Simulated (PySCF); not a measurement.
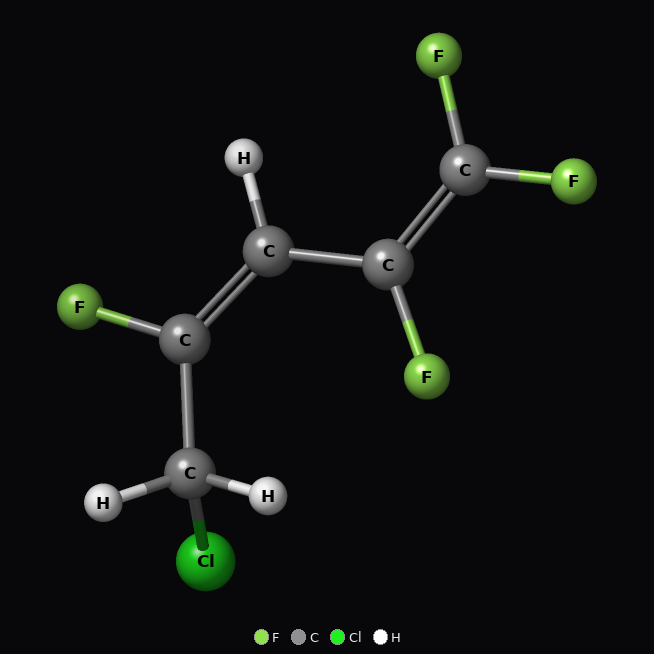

Rendered structure (ball-and-stick style). Double and triple bonds are drawn as two and three sticks.

The computed structure is the end point of a PBE0-D3(BJ)/def2-SVP optimisation. No frequency run is at hand to confirm it as a minimum.

Identify the structure.

It has 13 atoms: 5 carbon, 3 hydrogen, 1 chlorine and 4 fluorine (C5H3ClF4). SMILES: `FC(F)=C(F)/C=C(/F)CCl`. It has no ring. Among its groups: alkene, C–F bond, C–Cl bond. This geometry has C1 symmetry. Coordination: 4 C trigonal planar; 1 C tetrahedral.

More results for the same structure follow; atom numbers are the same in all pictures, views and colours differ.

## NMR shielding

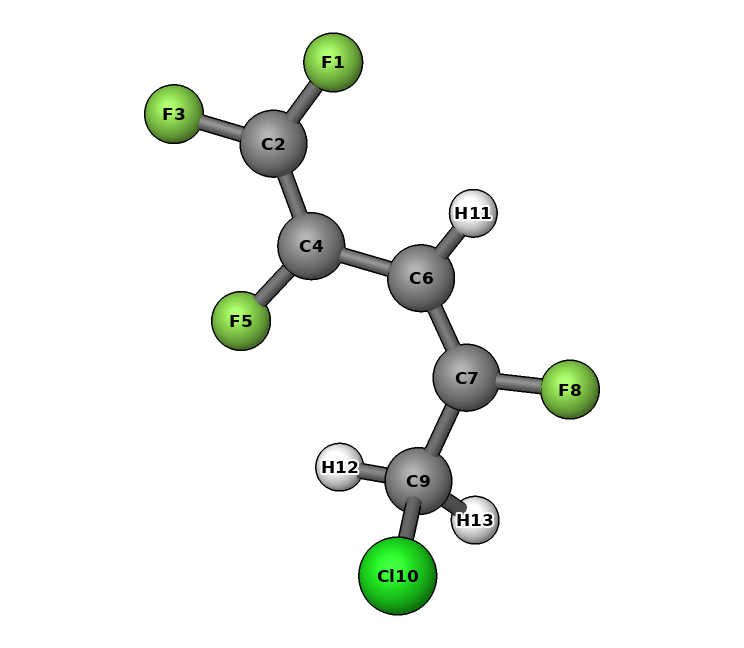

No frequency run is at hand to confirm it as a minimum. Method: GIAO PBE0/pcSseg-1 NMR shielding, non-relativistic, IEF-PCM chloroform (PySCF 2.14.0). Principal shieldings σ11 ≤ σ22 ≤ σ33, span Ω = σ33 − σ11, skew κ = 3(σiso − σ22)/Ω.

Give the shielding tensors of the Cl atoms.

| atom | σ11 | σ22 | σ33 | σiso | Ω | κ |
| --- | --- | --- | --- | --- | --- | --- |
| Cl10 | 644.0 | 788.3 | 1099.8 | 844.0 | 455.8 | 0.37 |

Shieldings and span in ppm.

## Bond orders

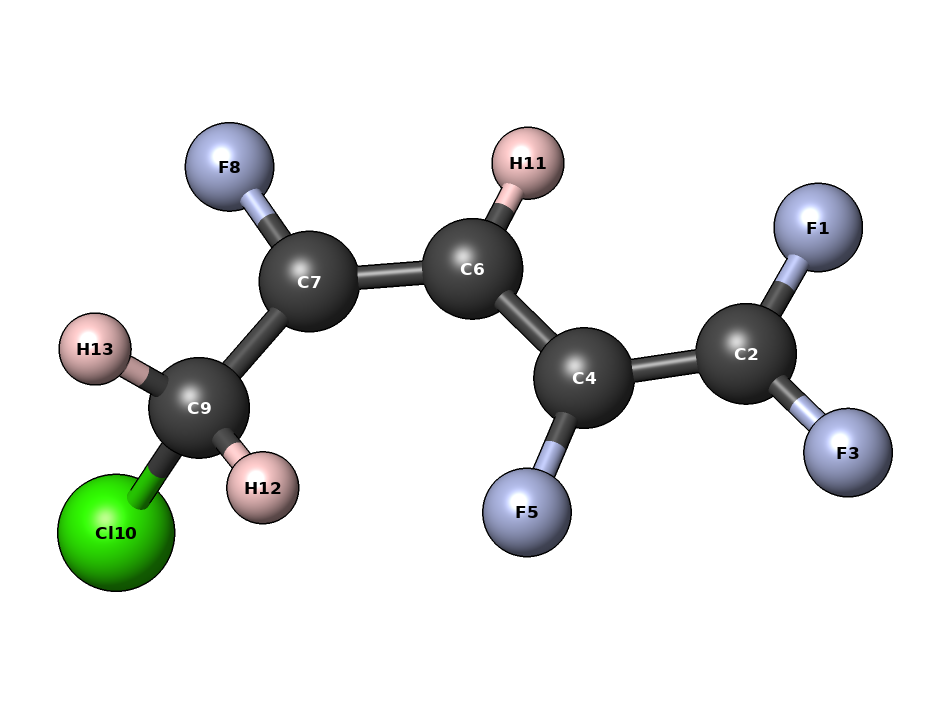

Every bond is drawn as one stick. No frequency run is at hand to confirm it as a minimum. Level of theory: PBE0/pcSseg-1 in chloroform (IEF-PCM) (PySCF 2.14.0).

Which bond has the highest Mayer bond order?

C6–C7, 1.80, at a length of 1.343 Å.

List the Mayer bond orders of F1–C2, C2–F3, C2–C4, C4–F5, C4–C6, C6–C7, C6–H11, C7–F8, C7–C9, C9–Cl10, C9–H12, C9–H13.

```csv
bond,Mayer order,length (Å)
F1–C2,1.03,1.308
C2–F3,1.02,1.303
C2–C4,1.67,1.343
C4–F5,0.94,1.338
C4–C6,1.03,1.441
C6–C7,1.80,1.343
C6–H11,0.92,1.092
C7–F8,0.92,1.334
C7–C9,1.02,1.481
C9–Cl10,0.96,1.796
C9–H12,0.92,1.093
C9–H13,0.91,1.099
```

## Electronic properties

No frequency run is at hand to confirm it as a minimum. Method: CAM-B3LYP/def2-SVPD in methanol (IEF-PCM) (PySCF 2.14.0). Excitations: vertical, linear response.

Predict the main results.

- dipole moment: 2.45 D
- HOMO energy (Kohn–Sham orbital): −8.08 eV
- LUMO energy (Kohn–Sham orbital): −0.36 eV
- HOMO–LUMO gap: 7.71 eV
- mean static polarisability: 113.1 bohr³
- lowest vertical singlet excitation: 5.27 eV
- its oscillator strength: 0.844

## Charges

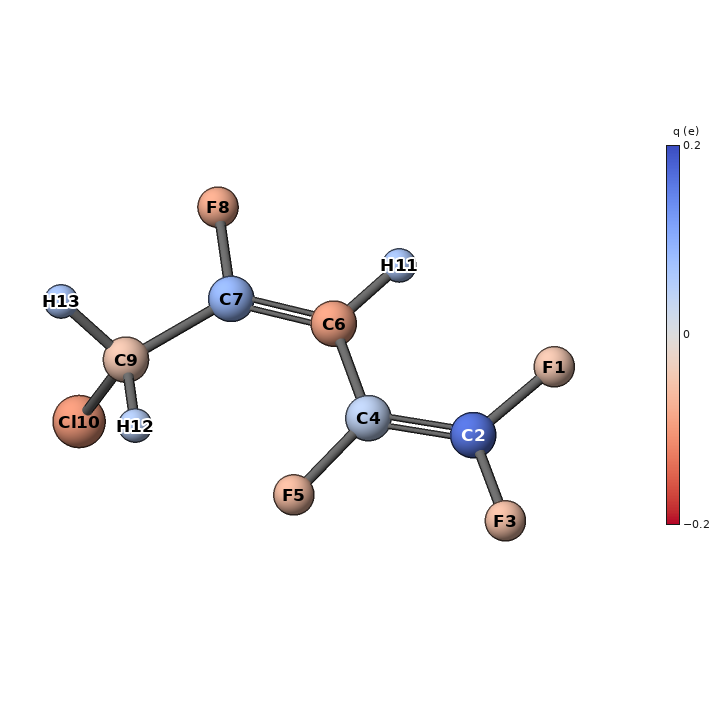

Atoms are coloured by their Hirshfeld charges. No frequency run is at hand to confirm it as a minimum. Method: PBE0/pcSseg-1 in chloroform (IEF-PCM) (PySCF 2.14.0).

Give the Hirshfeld charges atom by atom.

```tsv
atom	value (e)
F1	−0.04
C2	0.16
F3	−0.05
C4	0.04
F5	−0.06
C6	−0.09
C7	0.08
F8	−0.08
C9	−0.04
Cl10	−0.10
H11	0.06
H12	0.05
H13	0.07
```

Wall time of the runs with 13 atoms in the input: PBE0/pcSseg-1 NMR shielding, 47 s; TDDFT CAM-B3LYP/def2-SVPD, 73 s; PBE0-D3(BJ)/def2-SVP geometry optimisation, 3.7 min. They ran on one thread (processor not recorded). Each time covers all that its run computed.
